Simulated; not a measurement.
# Se on Al(110), shortbridge start, 2x2 cell: photoemission fingerprints

Wanted: core-level shifts and unfolded surface bands for Se on Al(110), shortbridge start, 2x2 cell.

Method: DFT, PBE, plane-wave PAW, default files, scalar-relativistic.

## (1) The structure

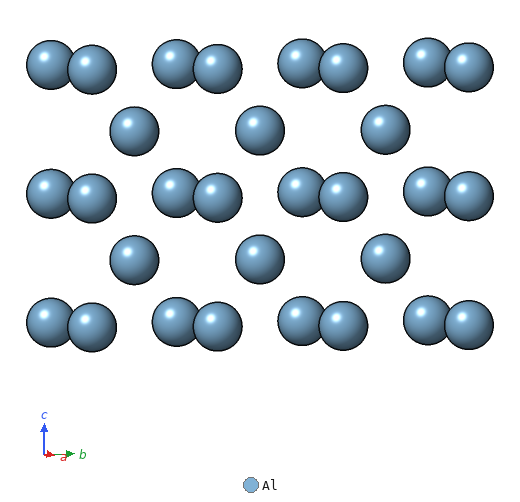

The cell as given, from the side, with the c axis up (aluminium light blue). 1×3×1 cells are drawn. Some periodic images of atoms are drawn too.

The cell holds 5 atoms: 5 Al. Its edges and angles: a = 4.040 Å, b = 2.857 Å, c = 20.713 Å, α = 90.0°, β = 90.0°, γ = 90.0°. It derives from Al. Vacuum lies along c.

## (2) The clean face

The clean face is the reference for what the added atoms change.

input.yaml reads:

```yaml
crystal:
  lattice:
    - [4.04, 0.0, 0.0]
    - [0.0, 2.856711396, 0.0]
    - [0.0, 0.0, 20.713422792]
  atoms:
    - { symbol: Al, position: [0.0, 0.0, 0.637915951] }
    - { symbol: Al, position: [0.5, 0.5, 0.568957975] }
    - { symbol: Al, position: [0.0, 0.0, 0.5] }
    - { symbol: Al, position: [0.5, 0.5, 0.431042025] }
    - { symbol: Al, position: [0.0, 0.0, 0.362084049] }
kpoints:
  mp_grid: { grid: [10, 14, 1] }
scf:
  occupations: { method: fermi_dirac, width: 0.05 }
  n_extra_bands: 12
hamiltonian:
  xc: pbe
  pseudopotentials: { kind: paw }
output:
  forces: true
  write_potential: true
  volumetric_format: []
  dos:
    projected: true
    de: 0.05
    e_range: [-30, 12]
    method: { smearing: { sigma: 0.1, scheme: gaussian } }
efield:
  axis: 3
  dipole_correction: true
relax:
  f_tol: 0.03
  max_steps: 50
  constraints: [{ sites: [2, 3, 4] }]
```

Command:

```
dft run input.yaml --threads 4 --pin off --max-ram 12288MiB --backend cpu --events-out ev --progress --plain --runs-dir out
```

Numbers of over 12 decimals in the logs are rounded to 6 here.

The log of the run:

```text
scf.n_extra_bands = 12 over 8 filled bands (N_el = 15.0): the run solves 20 bands
Engine: dft, x86_64-unknown-linux-gnu
Pseudopotentials: kind: paw
Pseudopotential: Al, paw, valence charge 3, recommended cutoff 420 eV (normal), Al.paw
Functional definition: PBE
  parameter kappa = 0.804
  parameter beta = 0.066725
  exchange = pbe_x(kappa = kappa, mu = beta*pi^2/3)
  correlation = pbe_c(beta = beta)
Crystal: 5 atoms, lattice volume = 239.056 Å³
Basis set: ecut = 420 eV, 4701 PW (Γ), exchange–correlation on 60×40×288 points (8 copies of the dense FFT grid, shifted against one another)
Bands: 20, of which v1, the nominal top of the filled ones, is band 8 counted from 1 (7 counted from 0)
Symmetry: 4 space group operations
k-points: 48 of 140
Non-local potential: Al, projectors of the file, l = 0: 2, l = 1: 2, l = 2: 1
PAW form: soft (Blöchl's): semilocal exchange-correlation on the pseudo side does not see the compensation charge
PAW one-centre angular grid: Al, 110 points (default); XC on 64 Gauss nodes
Initial density: superposition of atomic densities (neutral atoms: chi_scale 0, normalization atom), corrected by the library's trained network
Initial wavefunctions: pseudopotential atomic-orbital guess
Functional: x = pbe(κ = 0.804, μ = 0.219515), c = pbe(β = 0.066725)
SCF iter   1: F=—  HF=-2686.119539 eV  |F-HF|=—  |Δ(HF+E_count)|=         —  Δρ=1.16e-3  dr2=7.16e-3  ethr=1.77e-3  p=0.000 e·Å  D=2.99e-14 V/Å  ΔV_dip=-0.00 eV  dr2_dipole=3.52e-9  V_vac-E_F(+/−)=3.93/3.93 eV  ⟨swp⟩=8.6  Hψ=6964  notcnv=0  defer=47
efield: sawtooth ramp at fractional position 0.9500 (placed from the atoms, in the widest stretch of the axis that holds none; the zero of the levels goes with the place), width 0.1000; the density the first Hamiltonian is built on has a dipole p = 0.000 e·Å; the dipole correction subtracts the counter field D = 2.99e-14 V/Å, which shifts the + side's vacuum level by -0.00 eV against the − side's; the planar-averaged density in the ramp window peaks in size at 6.9e-5 e/Å³
preconditioner: auto → LDOS  [metal: Δε(μ)=0.082 eV  Ē_g=8.169 eV  σ=0.050 eV  W_gap=0.37  n_scr=20 (ndim 8)  ℏωp=9.3 eV  f_vac=0.499  D(μ)=1.21/eV (n_scr^D=6)  β→1.0]
SCF iter   2: F=—  HF=-2686.120031 eV  |F-HF|=—  |Δ(HF+E_count)|=   4.92e-4  Δρ=3.15e-4  dr2=1.13e-3  ethr=4.77e-5  p=0.000 e·Å  D=2.53e-6 V/Å  ΔV_dip=-0.00 eV  dr2_dipole=2.11e-8  V_vac-E_F(+/−)=3.91/3.91 eV  ⟨swp⟩=3.1  Hψ=2027  notcnv=0  defer=195
SCF iter   3: F=—  HF=-2686.120002 eV  |F-HF|=—  |Δ(HF+E_count)|=   2.91e-5  Δρ=1.07e-4  dr2=3.22e-4  ethr=7.50e-6  p=0.000 e·Å  D=3.58e-6 V/Å  ΔV_dip=-0.00 eV  dr2_dipole=6.91e-9  V_vac-E_F(+/−)=3.94/3.94 eV  ⟨swp⟩=1.9  Hψ=959  notcnv=0  defer=195
iter 4 did not close the SCF: its close was put off for the readings that it lacked (scf_convergence_deferred on its scf_iter line)
SCF iter   4: F=-2686.119968 eV  HF=-2686.119979 eV  |F-HF|=1.07e-5  |Δ(HF+E_count)|=   2.34e-5  Δρ=4.16e-5  dr2=1.68e-5  ethr=2.15e-6  p=0.000 e·Å  D=1.83e-7 V/Å  ΔV_dip=-0.00 eV  dr2_dipole=4.36e-10  V_vac-E_F(+/−)=3.93/3.93 eV  ⟨swp⟩=1.5  Hψ=871  notcnv=0  defer=195
iter 5 did not close the SCF: its close was put off for the readings that it lacked (scf_convergence_deferred on its scf_iter line)
SCF iter   5: F=-2686.119977 eV  HF=-2686.119977 eV  |F-HF|=2.89e-7  |Δ(HF+E_count)|=   1.55e-6  Δρ=1.11e-5  dr2=8.88e-7  ethr=1.12e-7  p=-0.000 e·Å  D=-7.28e-8 V/Å  ΔV_dip=0.00 eV  dr2_dipole=8.91e-13  V_vac-E_F(+/−)=3.93/3.93 eV  ⟨swp⟩=2.0  Hψ=983  notcnv=0  defer=195
SCF iter   6: F=-2686.119977 eV  HF=-2686.119977 eV  |F-HF|=8.59e-9  |Δ(HF+E_count)|=   1.55e-7  Δρ=1.70e-6  dr2=2.52e-8  ethr=5.92e-9  p=0.000 e·Å  D=1.47e-8 V/Å  ΔV_dip=-0.00 eV  dr2_dipole=2.36e-11  V_vac-E_F(+/−)=3.93/3.93 eV  ⟨swp⟩=13.7  Hψ=6765  notcnv=0
SCF 1 converged in 6 iterations: F = -2686.119977 eV  dr2 = 2.52e-8
  greatest PAW one-centre occupation: 0.486 electrons in one spin orbital (limit 2), on the Al atom at site 0 (counted from 0), in its partial waves of l = 0
relax step   1: F+E_penalty+E_count = -2686.11997722 eV  Δ(F+E_penalty+E_count) = +0.000e0 eV  max|allowed force component| = 2.312e-1 eV/Å  Δτ_max = 0.0000 Å  (6 SCF iters, dr2 threshold 2.25e-5 eV, accepted)
Initial density: handed on by an earlier stage of this run
Initial wavefunctions: those handed on with the density
iter 1 solved again at ethr=8.52e-5 eV; its pass at ethr=3.10e-3 eV (dr2=1.28e-2 eV) is discarded
SCF iter   1: F=—  HF=-2686.130650 eV  |F-HF|=—  |Δ(HF+E_count)|=         —  Δρ=1.25e-3  dr2=1.80e-2  ethr=8.52e-5  p=0.000 e·Å  D=6.49e-9 V/Å  ΔV_dip=-0.00 eV  dr2_dipole=3.64e-4  V_vac-E_F(+/−)=3.95/3.95 eV  ⟨swp⟩=2.2  Hψ=4997  notcnv=0  defer=211
efield: sawtooth ramp at fractional position 0.9500 (handed on by an earlier solve), width 0.1000; the density the first Hamiltonian is built on has a dipole p = 0.000 e·Å; the dipole correction subtracts the counter field D = 6.49e-9 V/Å, which shifts the + side's vacuum level by -0.00 eV against the − side's; the planar-averaged density in the ramp window peaks in size at 1.9e-6 e/Å³
eigensolver tolerance schedule calibrated: the retry pair's looser diagonalisation under-reported the residual by θ = 0.29 (0.19/decade); ethr = c·dr2/N_el runs at the constant in force after the calibration composes with the one it found (an armed cap, an earlier calibration), c = 2.9e-2
preconditioner: auto → LDOS  [metal: Δε(μ)=0.035 eV  Ē_g=8.217 eV  σ=0.050 eV  W_gap=0.17  n_scr=20 (ndim 8)  ℏωp=9.3 eV  f_vac=0.505  D(μ)=1.21/eV (n_scr^D=6)  β→1.0]
SCF iter   2: F=—  HF=-2686.129950 eV  |F-HF|=—  |Δ(HF+E_count)|=   7.00e-4  Δρ=9.30e-4  dr2=1.38e-2  ethr=3.48e-5  p=0.004 e·Å  D=3.35e-3 V/Å  ΔV_dip=-0.07 eV  dr2_dipole=3.40e-5  V_vac-E_F(+/−)=3.86/3.93 eV  ⟨swp⟩=2.1  Hψ=1500  notcnv=0  defer=211
SCF iter   3: F=—  HF=-2686.127579 eV  |F-HF|=—  |Δ(HF+E_count)|=   2.37e-3  Δρ=1.44e-4  dr2=3.76e-4  ethr=2.67e-5  p=-0.002 e·Å  D=-1.15e-3 V/Å  ΔV_dip=0.02 eV  dr2_dipole=1.05e-4  V_vac-E_F(+/−)=3.96/3.94 eV  ⟨swp⟩=2.4  Hψ=1300  notcnv=0  defer=211
SCF iter   4: F=—  HF=-2686.127764 eV  |F-HF|=—  |Δ(HF+E_count)|=   1.85e-4  Δρ=4.88e-5  dr2=3.88e-5  ethr=7.25e-7  p=-0.001 e·Å  D=-4.56e-4 V/Å  ΔV_dip=0.01 eV  dr2_dipole=1.78e-5  V_vac-E_F(+/−)=3.95/3.94 eV  ⟨swp⟩=2.4  Hψ=1279  notcnv=0  defer=211
SCF iter   5: F=-2686.127766 eV  HF=-2686.127766 eV  |F-HF|=2.83e-7  |Δ(HF+E_count)|=   1.84e-6  Δρ=9.88e-6  dr2=4.35e-7  ethr=6.45e-9  p=-0.001 e·Å  D=-7.66e-4 V/Å  ΔV_dip=0.02 eV  dr2_dipole=2.10e-10  V_vac-E_F(+/−)=3.96/3.94 eV  ⟨swp⟩=14.7  Hψ=7005  notcnv=0
SCF 2 converged in 5 iterations: F = -2686.127766 eV  dr2 = 4.35e-7
  greatest PAW one-centre occupation: 0.486 electrons in one spin orbital (limit 2), on the Al atom at site 4 (counted from 0), in its partial waves of l = 0
relax step   2: F+E_penalty+E_count = -2686.12776637 eV  Δ(F+E_penalty+E_count) = -7.789e-3 eV  max|allowed force component| = 7.217e-2 eV/Å  Δτ_max = 0.1059 Å  (5 SCF iters, dr2 threshold 3.34e-6 eV, accepted)
SCF iter   1: F=—  HF=-2686.129498 eV  |F-HF|=—  |Δ(HF+E_count)|=         —  Δρ=3.89e-4  dr2=1.83e-3  ethr=1.05e-4  p=-0.001 e·Å  D=-7.66e-4 V/Å  ΔV_dip=0.02 eV  dr2_dipole=4.94e-5  V_vac-E_F(+/−)=3.95/3.94 eV  ⟨swp⟩=2.9  Hψ=2610  notcnv=0  defer=206
efield: sawtooth ramp at fractional position 0.9500 (handed on by an earlier solve), width 0.1000; the density the first Hamiltonian is built on has a dipole p = -0.001 e·Å; the dipole correction subtracts the counter field D = -7.66e-4 V/Å, which shifts the + side's vacuum level by +0.02 eV against the − side's; the planar-averaged density in the ramp window peaks in size at 1.8e-6 e/Å³
preconditioner: auto → LDOS  [metal: Δε(μ)=0.084 eV  Ē_g=8.183 eV  σ=0.050 eV  W_gap=0.40  n_scr=20 (ndim 8)  ℏωp=9.3 eV  f_vac=0.502  D(μ)=1.20/eV (n_scr^D=6)  β→1.0]
SCF iter   2: F=—  HF=-2686.129416 eV  |F-HF|=—  |Δ(HF+E_count)|=   8.14e-5  Δρ=2.93e-4  dr2=1.80e-3  ethr=1.22e-5  p=-0.002 e·Å  D=-1.87e-3 V/Å  ΔV_dip=0.04 eV  dr2_dipole=4.84e-5  V_vac-E_F(+/−)=3.98/3.94 eV  ⟨swp⟩=2.5  Hψ=1768  notcnv=0  defer=206
SCF iter   3: F=—  HF=-2686.129140 eV  |F-HF|=—  |Δ(HF+E_count)|=   2.76e-4  Δρ=4.24e-5  dr2=3.10e-5  ethr=1.20e-5  p=-0.001 e·Å  D=-5.50e-4 V/Å  ΔV_dip=0.01 eV  dr2_dipole=7.82e-6  V_vac-E_F(+/−)=3.95/3.94 eV  ⟨swp⟩=1.9  Hψ=909  notcnv=0  defer=206
SCF iter   4: F=—  HF=-2686.129349 eV  |F-HF|=—  |Δ(HF+E_count)|=   2.09e-4  Δρ=2.29e-5  dr2=9.90e-6  ethr=2.07e-7  p=-0.001 e·Å  D=-6.30e-4 V/Å  ΔV_dip=0.01 eV  dr2_dipole=1.38e-6  V_vac-E_F(+/−)=3.95/3.94 eV  ⟨swp⟩=2.3  Hψ=1063  notcnv=0  defer=206
SCF iter   5: F=—  HF=-2686.129348 eV  |F-HF|=—  |Δ(HF+E_count)|=   1.23e-6  Δρ=6.53e-6  dr2=4.98e-7  ethr=6.60e-8  p=-0.001 e·Å  D=-6.02e-4 V/Å  ΔV_dip=0.01 eV  dr2_dipole=1.82e-8  V_vac-E_F(+/−)=3.95/3.94 eV  ⟨swp⟩=1.5  Hψ=862  notcnv=0  defer=206
SCF iter   6: F=-2686.129348 eV  HF=-2686.129348 eV  |F-HF|=1.70e-8  |Δ(HF+E_count)|=   7.66e-8  Δρ=1.76e-6  dr2=2.95e-8  ethr=6.67e-10  p=-0.001 e·Å  D=-5.95e-4 V/Å  ΔV_dip=0.01 eV  dr2_dipole=1.41e-9  V_vac-E_F(+/−)=3.95/3.94 eV  ⟨swp⟩=14.2  Hψ=6281  notcnv=0
SCF 3 converged in 6 iterations: F = -2686.129348 eV  dr2 = 2.95e-8
relax step   3: F+E_penalty+E_count = -2686.12934829 eV  Δ(F+E_penalty+E_count) = -1.582e-3 eV  max|allowed force component| = 9.191e-3 eV/Å  Δτ_max = 0.0261 Å  (6 SCF iters, accepted)
NSCF: frozen V_eff on 48 k-points
the search or the solves at the SCF's close seem to have found levels that the self-consistency loop had missed (the run counts 1). By its estimate they hold under 1e-12 electrons; where the run keeps them, the occupations were computed again with them
WARN: The output density's exchange-correlation potential varies sharply where the density is thin. Do not read a vacuum level from v_tot or v_xc, or from such a field of the output density. On a cell that repeats whose density bears no net charge and no dipole along the vacuum's axis use v_es (v_loc + v_h of the components); under efield.dipole_correction with no amplitude use v_es + v_field, which holds any externa [...]
SCF converged after 6 iterations
Free energy (F): -2686.129348 eV
Harris-Foulkes:  -2686.129348 eV  (|F-HF|=1.70e-8)
Internal energy: -2686.118474 eV  (E = F + TS)
E sigma→0 (E₀):  -2686.123911 eV
Entropy (-TS):   -0.010874 eV (-2.175 meV/atom)
Fermi energy:    0.254138 eV
Dipole field:    D = -0.000641 V/Å  (p = -0.000847 e·Å, saw-weighted, corrected)
Work function:   Φ+ = 3.9512 eV   Φ− = 3.9379 eV
Levels:          The Fermi level and band energies are counted from a zero that moves with the ramp; work functions are not
--- Per-component energies (eV) ---
  E_band       = -58.500524
  E_kinetic    = 107.408944
  E_local      = -2547.551005  (includes V_loc(G=0)·N_el)
  E_nonlocal   = 52.624563
  E_hartree    = 1243.384495
  E_xc         = -194.795620
  E_vxc        = -139.536821  (∫ρ·V_xc dr)
  E_paw        = -2336.535294  (= ΣΔE_a)
  E_vpaw       = -18.210691  (= ΣTr[D̂ρ^β])
  E_aug_tail   = -0.000011  (compensation charges beyond the density's cutoff)
  E_efield     = 0.000000  (sawtooth field / dipole correction)
  E_vefield    = -0.000167  (∫n·V_field dr)
  E_ewald      = 989.345453
  E_smearing   = -0.010874  (= −TS)
  E_closure    = -0.000000  (closes the sum)
  Σ components = -2686.129348   (vs F -2686.129348, Δ=0.00e0)
--- Forces (eV/Å), atoms counted from 1 ---
  atom   1  Al     0.00000000     0.00000000    -0.00053790
  atom   2  Al     0.00000000     0.00000000     0.00919120
  atom   3  Al     0.00000000     0.00000000    -0.15477723
  atom   4  Al     0.00000000     0.00000000    -0.07206202
  atom   5  Al     0.00000000     0.00000000     0.21816853
  max |Σ_I F_I| component: 1.74e-5 eV/Å
--- Band table (eV; the first three rows and the last of 48) ---
  k-point 0: bands = [... 4 lower, -2.2390, -0.8325, -0.6061, -0.5440, 0.9600, 1.9611, 2.2686, 3.5593, ... 8 higher]
  k-point 1: bands = [... 4 lower, -2.1544, -0.7464, -0.5216, -0.4605, 1.0451, 2.0457, 2.3444, 3.6160, ... 8 higher]
  k-point 2: bands = [... 4 lower, -1.9010, -0.5003, -0.2680, -0.2159, 1.2936, 2.2995, 2.4112, 2.5290, ... 8 higher]
  k-point 47: bands = [... 4 lower, -2.4293, -2.4273, -2.2389, -1.1171, -0.5273, 0.5844, 0.9245, 1.0878, ... 8 higher]
--- Relaxed structure (3 steps of the walk, 3 accepted, 0 SCFs on fresh bases) ---
  F+E_penalty+E_count = -2686.12934829 eV   max|allowed force component| = 9.191e-3 eV/Å
  atoms:
    - { symbol: Al, position: [0.0, 0.0, 0.634066] }
    - { symbol: Al, position: [0.5, 0.5, 0.568595] }
    - { symbol: Al, position: [0.0, 0.0, 0.5] }
    - { symbol: Al, position: [0.5, 0.5, 0.431042] }
    - { symbol: Al, position: [0.0, 0.0, 0.362084049] }
```

The job ended after 8.2 s (4 threads of Intel Xeon Platinum 8488C (Sapphire Rapids), shared host; peak memory 0.66 GiB; 32 s of CPU time).

Relaxation path:

```tsv
step	energy less that of the first step (eV)	largest force component (eV/Å)
1	0.0000	0.2312
2	-0.0078	0.0722
3	-0.0094	0.0092
```

Forces are held to the 4 operations that the run works with; a distortion that breaks them can't arise in this run.

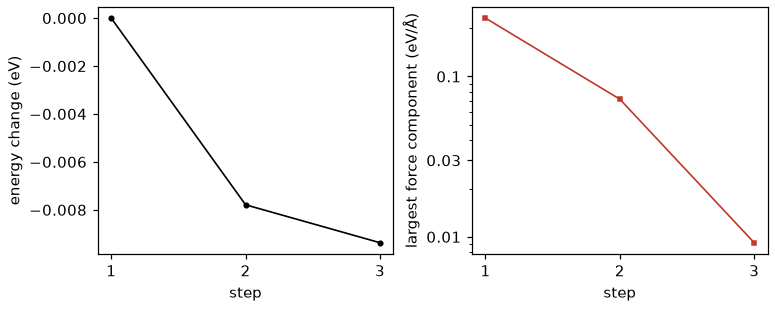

Energy and largest force along the relaxation.

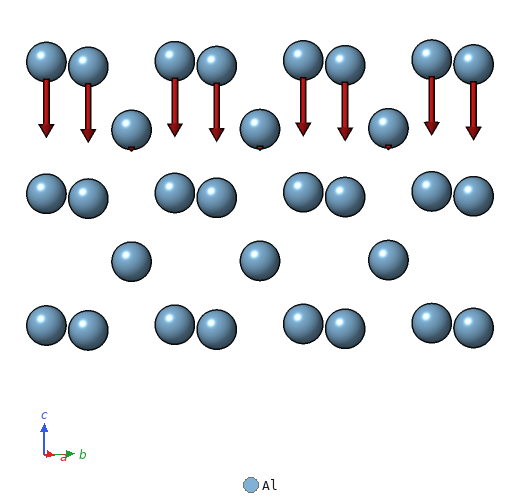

Displacements in the relaxation, exaggerated; the longest in the cell stands for 0.08 Å. 1×3×1 cells are drawn. Some periodic images of atoms are drawn too.

The atoms that moved most (Å):

```tsv
atom	dx	dy	dz	length
Al1	0.000	0.000	-0.080	0.080
Al2	0.000	0.000	-0.008	0.008
```

Final coordinates:

```xyz
5
Lattice="4.0400 0.0000 0.0000 0.0000 2.8567 0.0000 0.0000 0.0000 20.7134" Properties=species:S:1:pos:R:3
Al    0.0000    0.0000   13.1337
Al    2.0200    1.4284   11.7776
Al    0.0000    0.0000   10.3567
Al    2.0200    1.4284    8.9284
Al    0.0000    0.0000    7.5000
```

This step gave:

```
free energy                                    : -2686.1293 eV
energy at zero smearing                        : -2686.1239 eV
smearing term TS                               : 0.01087 eV
Fermi energy                                   : 0.2541 eV
symmetry operations                            : 4
zero of energy                                 : Fermi level
share of occupied states in no projected shell : 0.0158 of the occupied states in the window
DOS at the Fermi level                         : 1.192 states/eV/cell
work function, upper face                      : 3.951 eV
work function, lower face                      : 3.938 eV
```

Maxima picked by a test of local sharpness, so broad peaks and shoulders can be missing; peaks within 0.45 eV of a curve's cut are left out. Valence peaks, by row, the first 40 of 52 rows:

```tsv
photon energy (eV)	binding energy (eV)	height (% of the maximum within 13 eV)	main shell	its share (%)
21.2	10.2	29.61	Al 3s	88.24
21.2	9.8	30.24	Al 3s	84.41
21.2	8.35	52.89	Al 3s	79.55
21.2	7.35	54.82	Al 3s	77.06
21.2	6	77.94	Al 3s	78.1
21.2	5.45	77.84	Al 3s	79.14
21.2	4.8	90.74	Al 3s	78.99
21.2	4.2	83.23	Al 3s	77.13
21.2	3.2	100	Al 3s	73.06
21.2	2.7	91.26	Al 3s	68.77
21.2	1.8	87.19	Al 3s	64.57
21.2	1.45	82.08	Al 3s	68.72
21.2	0.85	94.5	Al 3s	72.49
100	9.75	24.38	Al 3s	57.44
100	8.3	46.8	Al 3s	50.14
100	7.35	50.65	Al 3p	53.23
100	6.05	71	Al 3p	51.69
100	5.45	69.8	Al 3p	50.28
100	4.8	81.47	Al 3p	50.46
100	4.2	77.28	Al 3p	53.34
100	3.2	99.85	Al 3p	58.88
100	2.7	97.64	Al 3p	63.76
100	1.8	99.31	Al 3p	67.98
100	0.5	100	Al 3p	65.73
1487	10.25	32.46	Al 3s	94.34
1487	9.8	32.37	Al 3s	92
1487	8.35	55.03	Al 3s	89.15
1487	7.35	56.19	Al 3s	87.63
1487	6	80.26	Al 3s	88.26
1487	5.45	80.74	Al 3s	88.92
1487	4.8	93.99	Al 3s	88.82
1487	4.2	85.31	Al 3s	87.71
1487	3.2	100	Al 3s	85.21
1487	2.7	88.75	Al 3s	82.35
1487	1.8	82.43	Al 3s	79.4
1487	1.45	79.75	Al 3s	82.31
1487	0.85	94.14	Al 3s	84.87
1487	0.35	89.21	Al 3s	83.83
9252	10.25	35.32	Al 3s	99.22
9252	9.8	34.47	Al 3s	98.87
```

The planar mean, electrostatic potential oscillates, so the rows of the table below give means over windows of 2 Å about each position, cut where the curve ends. Its maxima inside the range that stand out by 2 % of the span (Å: eV): 8.9: -4.24, 10.4: -4.28, 11.8: -4.38. Its minima: 8.2: -5.26, 9.6: -5.28, 11.1: -5.35, 12.5: -5.78.

From the Fermi level. Planar mean, electrostatic potential against z; means over each step:

```tsv
z (Å)	planar mean, electrostatic potential (eV)
0	3.94
2	3.94
4	3.92
6	2.21
8	-4.28
10	-4.75
12	-4.98
14	-0.0800
16	3.88
18	3.95
20	3.95
```

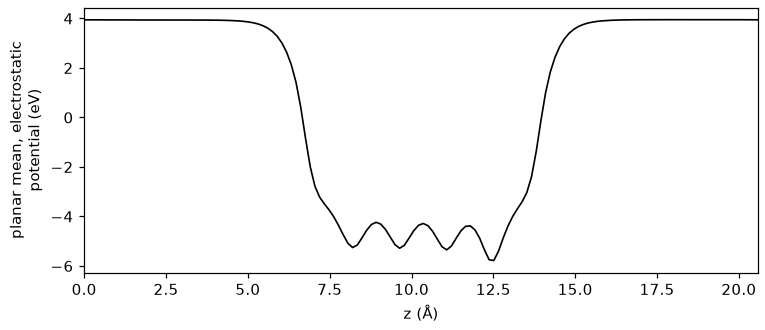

Planar mean, electrostatic potential against z.

The spectra weight each projected shell by its atomic cross section (Dirac–Hartree–Slater) and angular factor, for linear light with the analyser at 30° from the polarisation. Broadening, on top of any smearing of the DOS itself: a Gaussian of 0.2 eV and a Lorentzian of 0.1 eV plus 0.03 times the binding energy (full widths), Fermi edge at 300 K. Each atom is damped by exp[−depth/(λ cos θ)], θ = 30° from the normal, λ from the universal curve. Curves are cut 10 eV under the photon energy, above any shell that the free atom's threshold puts out of reach, or at the lower edge of the window: 11.2 eV at 21.2 eV, 12.4 eV at 100 eV, 12.4 eV at 1486.7 eV and 12.4 eV at 9251.7 eV. Dipole terms alone, which is rough above 3 keV; no background, satellites or final-state effects.

Share of each shell in the spectrum's area (%), by photon energy:

```tsv
shell	21.2 eV	100 eV	1486.7 eV	9251.7 eV
Al 3s	75.1	43.9	86.5	98.0
Al 3p	24.9	56.1	13.5	2.0
```

The DOS rests on a finite mesh, so a small value at the Fermi level is uncertain. At the Fermi level the DOS is 1.19 states/eV a cell, and on the broadened curves Al 3p holds 66 % of the total there.

(Continued in part 2 of 5.)

[Logs are printed without paths, hosts, clocks, repeated set-up lines and the standing remarks that a program may print on its own settings, such as how far it seeks lower states.]

[Hosts, paths, dates, database ids (printed as entryN), source tags and the programs' standing remarks are cut or masked in the printed files.]

[Maps of the electrostatic potential energy from the program leave out the sawtooth potential of an applied field or a dipole correction, so their vacuum need not be flat; work functions include it.]
